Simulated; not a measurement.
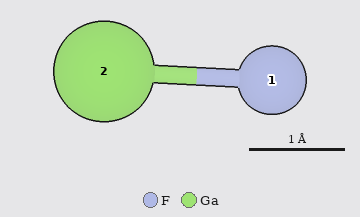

**Figure 1.** The input geometry (ball-and-stick view, seen at a tilt; atoms are numbered from 1 in the order of the input). Sticks mark near contacts.

# Run report: GaF, single-point calculation

System: GaF.
Method: PBE0/def2-TZVPP, RKS, dispersion D4.

The geometry was optimised with PBE0/def2-SVP.

Input file:
```yaml
crystal:
  periodic: [false, false, false]
  atoms:
    - {symbol: F, position_ang: [-1.430052, 0.293771, -0.760018]}
    - {symbol: Ga, position_ang: [0.075352, 0.651729, 0.117418]}
basis:
  gaussian: {orbitals: def2-TZVPP}
hamiltonian: {xc: {name: PBE0}, dispersion: d4}
```

Machine: 1 thread of Arm Neoverse V2, 24 GiB of memory available, shared host.

Launched with:
```bash
dft run run.yaml --threads 1 --pin off --max-ram 3480MiB --events-out events.jsonl --progress --plain --runs-dir runs
```

The program's output:
```
Functional definition: PBE0
  name "PBE0"
  parameter a = 0.25
  parameter kappa = 0.804
  parameter beta = 0.06672455060314922
  exchange = (1 - a)*pbe_x(kappa = kappa, mu = beta*pi^2/3) + a*exact_x
  correlation = pbe_c(beta = beta)
569 factors; their error is unknown
mean field evaluation 1: about -55084.8923 eV, gradient 4.4e1 eV
mean field evaluation 2: about -55062.8589 eV, gradient 1.2e2 eV
mean field evaluation 4: about -55087.7804 eV, gradient 4.7e0 eV
mean field evaluation 8: about -55087.9991 eV, gradient 8.2e-3 eV
mean field -55087.99911986 eV, -2024.4466276680 hartree, gradient 7.9e-5 eV, S^2 0.000000; 0 other end points of the search recorded, 0 dependent functions left out
reference -55087.99913807 eV, -2024.4466283373 hartree; 20, 20 occupied and 59, 59 virtual orbitals, 569 factors
Total energy: -55088.01377600 eV, -2024.4471662713 hartree
```

Key numbers:

```tsv
quantity	value
outcome	converged
total energy	−2024.447166 hartree
SCF energy	−2024.446628 hartree
dispersion energy	−0.000538 hartree
basis functions	79
SCF solution under orbital rotations	stable
wall time	0.72 s
peak memory	0.11 GiB
```
